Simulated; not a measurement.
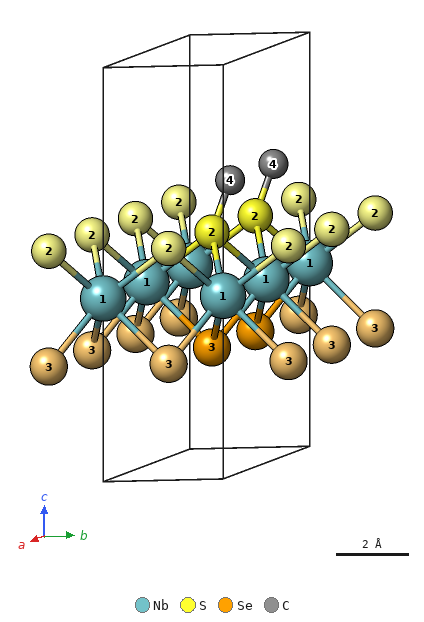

*The structure as given in the input (ball-and-stick view of the 2 × 1 repeat of the cell, with the vacuum cut short, seen slightly off an axis; neighbours outside the cell are drawn fainter; atoms are numbered from 1 in the order of the input).*

## Single-point calculation of NbCSeS (part 1 of 2)

System: NbCSeS (slab, 4 atoms in the cell).
Method: DFT PBE+D3(BJ), scalar-relativistic, plane waves, PAW, spin-polarised.

Figures and captions count atoms from 1; the log counts them from 0 in places.

### The input
```yaml
crystal:
  lattice:
    - [3.3773692121, 0.0, 0.0]
    - [-1.688684606, 2.9248875357, 0.0]
    - [0.0, 0.0, 20.2427109261]
  atoms:
    - { symbol: Nb, position: [0.0, 0.0, 0.2833078999] }
    - { symbol: S, position: [0.3333333333, 0.6666666667, 0.3577935264] }
    - { symbol: Se, position: [0.3333333333, 0.6666666667, 0.1976019919] }
    - { symbol: C, position: [1.2222222222, -0.2222222222, 0.4269542236], spin: 2.0 }
basis:
  ecutwfc: 420
kpoints:
  mp_grid: { grid: [9, 9, 1] }
hamiltonian:
  xc: pbe
  dispersion: d3bj
scf:
  occupations: { method: gaussian, width: 0.1 }
output:
  forces: true
  eigenvalues: true
  populations: true
  write_density: true
  write_potential: true
  elf: true
  volumetric_format: npy
magnetization:
  spin_polarized: true
efield:
  axis: 3
  dipole_correction: true
  ramp_width: 0.04
```

Command:
```bash
dft run input.yaml --threads 1 --pin off --max-ram 3072MiB --backend cpu --events-out ev --progress --plain --runs-dir out
```

### Log
```
Engine: dft, x86_64-unknown-linux-gnu
Pseudopotentials: kind: paw
Pseudopotential: Nb, paw, valence charge 13, recommended cutoff 420 eV (normal), Nb.paw
Pseudopotential: S, paw, valence charge 6, recommended cutoff 420 eV (normal), S.paw
Pseudopotential: Se, paw, valence charge 16, recommended cutoff 420 eV (normal), Se.paw
Pseudopotential: C, paw, valence charge 4, recommended cutoff 420 eV (normal), C.paw
Functional definition: PBE
  parameter kappa = 0.804
  parameter beta = 0.06672455060314922
  exchange = pbe_x(kappa = kappa, mu = beta*pi^2/3)
  correlation = pbe_c(beta = beta)
Crystal: 4 atoms, lattice volume = 199.966 Å³
Basis set: ecut = 420 eV, 3919 PW (Γ), exchange–correlation on 48×48×288 points (8 copies of the dense FFT grid, shifted against one another)
Bands: 25, of which v1, the nominal top of the filled ones, is band 20 counted from 1 (19 counted from 0)
Symmetry: 2 space group operations
k-points: 25 of 81 (time reversal used)
Non-local potential: Nb, projectors of the file, l = 0: 3, l = 1: 2, l = 2: 2, l = 3: 1
Non-local potential: S, projectors of the file, l = 0: 2, l = 1: 2, l = 2: 2
Non-local potential: Se, projectors of the file, l = 0: 2, l = 1: 2, l = 2: 3, l = 3: 1
Non-local potential: C, projectors of the file, l = 0: 2, l = 1: 2, l = 2: 1
PAW form: soft (Blöchl's): semilocal exchange-correlation on the pseudo side does not see the compensation charge
PAW one-centre angular grid: Nb, 590 points (default); XC on 64 Gauss nodes
PAW one-centre angular grid: S, 110 points (default); XC on 64 Gauss nodes
PAW one-centre angular grid: Se, 590 points (default); XC on 64 Gauss nodes
PAW one-centre angular grid: C, 110 points (default); XC on 64 Gauss nodes
Initial density: superposition of atomic densities (neutral atoms: chi_scale 0, normalization atom)
Starting moments: Σ|m| = 2 μB on 1 of 4 sites
Initial wavefunctions: pseudopotential atomic-orbital guess
Functional: x = pbe(κ = 0.804, μ = 0.2195149727645171), c = pbe(β = 0.06672455060314922)
SCF iter   1: F=—  HF=-11172.246891 eV  |F-HF|=—  |Δ(HF+E_count)|=         —  Δρ=2.99e-2 (↑2.06e-2 ↓2.99e-2)  dr2=4.87e0  dr2_m=4.59e-1  M=0.898 μB ∫|m|=0.955 μB  β_m=0.54  ethr=3.10e-3  p=-0.000 e·Å  D=-8.14e-6 V/Å  ΔV_dip=0.00 eV  dr2_dipole=2.84e-3  V_vac-E_F(+/−)=5.29/5.29 eV  ⟨swp⟩=9.2  Hψ=7041  notcnv=0
Mixer restart at iter 1: flushing history
efield: sawtooth ramp at fractional position 0.7923 (placed from the atoms, in the widest stretch of the axis that holds none; the zero of the levels goes with the place), width 0.0400; the density the first Hamiltonian is built on has a dipole p = -0.000 e·Å; the dipole correction subtracts the counter field D = -8.14e-6 V/Å, which shifts the + side's vacuum level by +0.00 eV against the − side's; the planar-averaged density in the ramp window peaks in size at 9.1e-6 e/Å³
preconditioner: auto → LDOS  [metal: Δε(μ)=0.074 eV  Ē_g=9.170 eV  σ=0.100 eV  W_gap=0.37  n_scr=12 (ndim 8)  ℏωp=12.0 eV  f_vac=0.607  D(μ)=1.70/eV (n_scr^D=6)]
spin=Collinear: LDOS preconditioning applied to the charge; magnetization (m = ρ↑ − ρ↓) channel mixes plain (no charge-response kernel on spin).
SCF iter   2: F=—  HF=-11172.683283 eV  |F-HF|=—  |Δ(HF+E_count)|=   4.36e-1  Δρ=1.77e-2 (↑1.40e-2 ↓1.77e-2)  dr2=1.32e0  dr2_m=1.94e-1  M=0.746 μB ∫|m|=0.794 μB  β_m=0.46  ethr=3.10e-3  p=-0.004 e·Å  D=-3.56e-3 V/Å  ΔV_dip=0.07 eV  dr2_dipole=6.58e-2  V_vac-E_F(+/−)=5.58/5.51 eV  ⟨swp⟩=2.8  Hψ=2363  notcnv=0  defer=30
density mixer auto → msr1: a metal under ldos (density of states about μ 1.06 of a free-electron gas's, 12 screened modes)
SCF iter   3: F=—  HF=-11172.930374 eV  |F-HF|=—  |Δ(HF+E_count)|=   2.47e-1  Δρ=6.40e-3 (↑6.40e-3 ↓4.96e-3)  dr2=1.98e-1  dr2_m=9.80e-3  M=0.766 μB ∫|m|=0.801 μB  β_m=0.56  ethr=3.10e-3  p=-0.073 e·Å  D=-6.59e-2 V/Å  ΔV_dip=1.33 eV  dr2_dipole=1.23e-2  V_vac-E_F(+/−)=6.23/4.90 eV  ⟨swp⟩=2.8  Hψ=2170  notcnv=0  defer=30
SCF iter   4: F=—  HF=-11172.869811 eV  |F-HF|=—  |Δ(HF+E_count)|=   6.06e-2  Δρ=2.65e-3 (↑2.29e-3 ↓2.65e-3)  dr2=4.51e-2  dr2_m=1.50e-3  M=0.847 μB ∫|m|=0.881 μB  β_m=0.65  ethr=5.07e-4  p=-0.089 e·Å  D=-8.04e-2 V/Å  ΔV_dip=1.63 eV  dr2_dipole=8.97e-3  V_vac-E_F(+/−)=6.69/5.06 eV  ⟨swp⟩=2.2  Hψ=2135  notcnv=0  defer=32
SCF iter   5: F=—  HF=-11172.875942 eV  |F-HF|=—  |Δ(HF+E_count)|=   6.13e-3  Δρ=1.19e-3 (↑1.01e-3 ↓1.19e-3)  dr2=9.27e-3  dr2_m=1.39e-3  M=0.911 μB ∫|m|=0.950 μB  β_m=0.66  ethr=1.16e-4  p=-0.116 e·Å  D=-1.05e-1 V/Å  ΔV_dip=2.13 eV  dr2_dipole=7.13e-6  V_vac-E_F(+/−)=6.94/4.80 eV  ⟨swp⟩=2.0  Hψ=1939  notcnv=0  defer=32
SCF iter   6: F=—  HF=-11172.877312 eV  |F-HF|=—  |Δ(HF+E_count)|=   1.37e-3  Δρ=6.54e-4 (↑6.54e-4 ↓5.18e-4)  dr2=4.57e-4  dr2_m=5.52e-4  M=0.928 μB ∫|m|=0.971 μB  β_m=0.83  ethr=2.38e-5  p=-0.112 e·Å  D=-1.02e-1 V/Å  ΔV_dip=2.06 eV  dr2_dipole=1.03e-4  V_vac-E_F(+/−)=6.98/4.92 eV  ⟨swp⟩=2.2  Hψ=1717  notcnv=0  defer=32
SCF iter   7: F=—  HF=-11172.877499 eV  |F-HF|=—  |Δ(HF+E_count)|=   1.86e-4  Δρ=2.22e-4 (↑1.89e-4 ↓2.22e-4)  dr2=3.68e-5  dr2_m=6.91e-5  M=0.941 μB ∫|m|=0.987 μB  β_m=0.84  ethr=1.17e-6  p=-0.113 e·Å  D=-1.02e-1 V/Å  ΔV_dip=2.07 eV  dr2_dipole=1.49e-7  V_vac-E_F(+/−)=6.96/4.89 eV  ⟨swp⟩=3.2  Hψ=2403  notcnv=0  defer=32
SCF iter   8: F=—  HF=-11172.877543 eV  |F-HF|=—  |Δ(HF+E_count)|=   4.42e-5  Δρ=8.82e-5 (↑5.91e-5 ↓8.82e-5)  dr2=1.79e-5  dr2_m=7.86e-6  M=0.946 μB ∫|m|=0.994 μB  β_m=0.79  ethr=9.44e-8  p=-0.113 e·Å  D=-1.02e-1 V/Å  ΔV_dip=2.07 eV  dr2_dipole=2.27e-6  V_vac-E_F(+/−)=6.97/4.90 eV  ⟨swp⟩=2.3  Hψ=2301  notcnv=0  defer=32
SCF iter   9: F=—  HF=-11172.877552 eV  |F-HF|=—  |Δ(HF+E_count)|=   8.75e-6  Δρ=2.60e-5 (↑2.11e-5 ↓2.60e-5)  dr2=3.92e-6  dr2_m=7.41e-7  M=0.949 μB ∫|m|=0.997 μB  β_m=0.79  ethr=4.59e-8  p=-0.113 e·Å  D=-1.02e-1 V/Å  ΔV_dip=2.07 eV  dr2_dipole=2.75e-8  V_vac-E_F(+/−)=6.97/4.90 eV  ⟨swp⟩=3.0  Hψ=2667  notcnv=0  defer=32
SCF iter  10: F=—  HF=-11172.877553 eV  |F-HF|=—  |Δ(HF+E_count)|=   7.91e-7  Δρ=7.37e-6 (↑5.54e-6 ↓7.37e-6)  dr2=1.29e-7  dr2_m=5.55e-8  M=0.949 μB ∫|m|=0.998 μB  β_m=0.80  ethr=1.00e-8  p=-0.113 e·Å  D=-1.02e-1 V/Å  ΔV_dip=2.07 eV  dr2_dipole=4.38e-10  V_vac-E_F(+/−)=6.97/4.90 eV  ⟨swp⟩=2.0  Hψ=1780  notcnv=0  defer=32
SCF iter  11: F=—  HF=-11172.877553 eV  |F-HF|=—  |Δ(HF+E_count)|=   2.54e-7  Δρ=3.57e-6 (↑3.57e-6 ↓2.95e-6)  dr2=1.53e-8  dr2_m=1.73e-8  M=0.949 μB ∫|m|=0.998 μB  β_m=0.88  ethr=3.30e-10  p=-0.113 e·Å  D=-1.02e-1 V/Å  ΔV_dip=2.07 eV  dr2_dipole=1.98e-9  V_vac-E_F(+/−)=6.97/4.90 eV  ⟨swp⟩=3.1  Hψ=2738  notcnv=0  defer=32
SCF iter  12: F=—  HF=-11172.877553 eV  |F-HF|=—  |Δ(HF+E_count)|=   5.75e-8  Δρ=2.00e-6 (↑1.53e-6 ↓2.00e-6)  dr2=1.22e-8  dr2_m=4.27e-9  M=0.949 μB ∫|m|=0.998 μB  β_m=0.84  ethr=3.92e-11  p=-0.113 e·Å  D=-1.02e-1 V/Å  ΔV_dip=2.07 eV  dr2_dipole=9.46e-10  V_vac-E_F(+/−)=6.97/4.90 eV  ⟨swp⟩=2.3  Hψ=2208  notcnv=0  defer=32
SCF iter  13: F=—  HF=-11172.877553 eV  |F-HF|=—  |Δ(HF+E_count)|=   8.38e-9  Δρ=7.67e-7 (↑5.97e-7 ↓7.67e-7)  dr2=5.28e-10  dr2_m=8.14e-10  M=0.949 μB ∫|m|=0.998 μB  β_m=0.92  ethr=3.12e-11  p=-0.113 e·Å  D=-1.02e-1 V/Å  ΔV_dip=2.07 eV  dr2_dipole=3.42e-12  V_vac-E_F(+/−)=6.97/4.90 eV  ⟨swp⟩=12.4  Hψ=9333  notcnv=0
SCF iter  14: F=-11172.877553 eV  HF=-11172.877553 eV  |F-HF|=2.20e-10  |Δ(HF+E_count)|=   2.97e-9  Δρ=2.30e-7 (↑2.30e-7 ↓1.39e-7)  dr2=1.56e-10  dr2_m=4.87e-11  M=0.949 μB ∫|m|=0.998 μB  ethr=1.35e-12  p=-0.113 e·Å  D=-1.02e-1 V/Å  ΔV_dip=2.07 eV  dr2_dipole=3.58e-12  V_vac-E_F(+/−)=6.97/4.90 eV  ⟨swp⟩=8.6  Hψ=6667  notcnv=0
SCF 1 converged in 14 iterations: F = -11172.877553 eV  dr2 = 1.56e-10
  greatest PAW one-centre occupation: 1.000 electrons in one spin orbital (limit 2), on the Se atom at site 2 (counted from 0), in its partial waves of l = 2
```

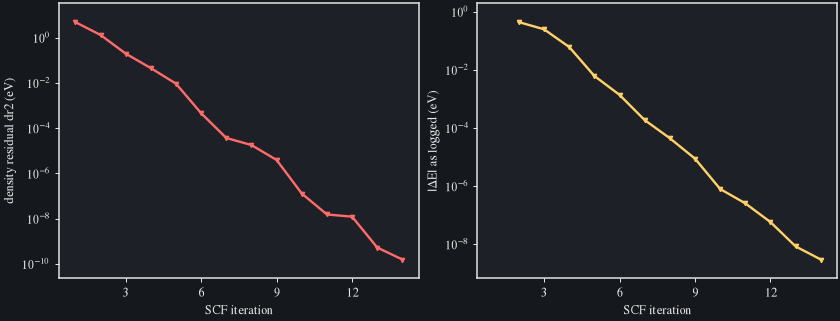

*Convergence of the self-consistent field: density residual dr2 and size of the energy change against the SCF iteration.*

The residual falls at every step.

```
WARN: The output density's exchange-correlation potential varies sharply where the density is thin. Do not read a vacuum level from v_tot or v_xc, or from such a field of the output density. On a cell that repeats whose density bears no net charge and no dipole along the vacuum's axis use v_es (v_loc + v_h of the components); under efield.dipole_correction with no amplitude use v_es + v_field, which holds any external_charges[].barrier, or the levels of the report's work_function block, which leave it out; under a non-zero efield.amplitude the vacuum is tilted and has no level; on a cell that repeats and bears such a dipole with no correction it is tilted too, and efield.dipole_correction with no amplitude gives each side of its ramp a level where efield: is served; in a cell that repeats whose density bears a net charge (total_charge, or a fill off its count) it is curved and has none; of a slab under crystal.periodic whose density bears no net charge use v_es, which has a level on each side, short of where the two are joined; of another it falls or rises all the way out and has none; of a slab beside external_charges read slab_vacuum_level instead, which it has where they leave it neutral. The grid or the basis barely resolves most such structure, and the values can differ between equally converged runs; as a rule a tighter scf.convergence.dr2_threshold does not remove it. Where the density itself ripples (under the LDA too) a higher basis.ecutwfc lessens it. The files hold the spikes' plane waves up to the density's cutoff. Files: v_tot_of_output_density and the like, and their columns of v_z.tsv (output.write_potential); v_xc_of_output_density and the like, and their columns of v_comp_z.tsv (output.write_potential_components). Measured: with its Gaussian average of σ = 0.25 Å subtracted twice, the exchange-correlation potential is over 0.1 eV at 23 of the grid points where the equally averaged density (valence and model cores) is under 1e-3 e/Å³, and 0.319 eV at the most among them, at an averaged density of 1.5e-8 e/Å³. The input density's (outcome.potential() and, of a run that writes arrays, v_tot and v_xc) is over 0.1 eV, so measured, at 6 points of its own thin density, 0.143 eV at the most. See output.write_potential in the manual, Limitations
SCF converged after 14 iterations
Magnetization: 0.9494 μB (19.9747 up, 19.0253 down)
Absolute magnetization: 0.9996 μB (∫|ρ↑−ρ↓|, with the PAW one-centre terms)
Spin contamination: 0.0117 ħ² per cell (⟨S²⟩ above its minimum at these occupations)
```

Time and hardware: the PBE+D3(BJ) single point behind this (4 atoms in its input) took 31 s (wall time) on one thread of Intel Xeon Platinum 8488C (Sapphire Rapids), with a peak memory of 0.59 GiB. The host was shared with other jobs. The program was a development build.
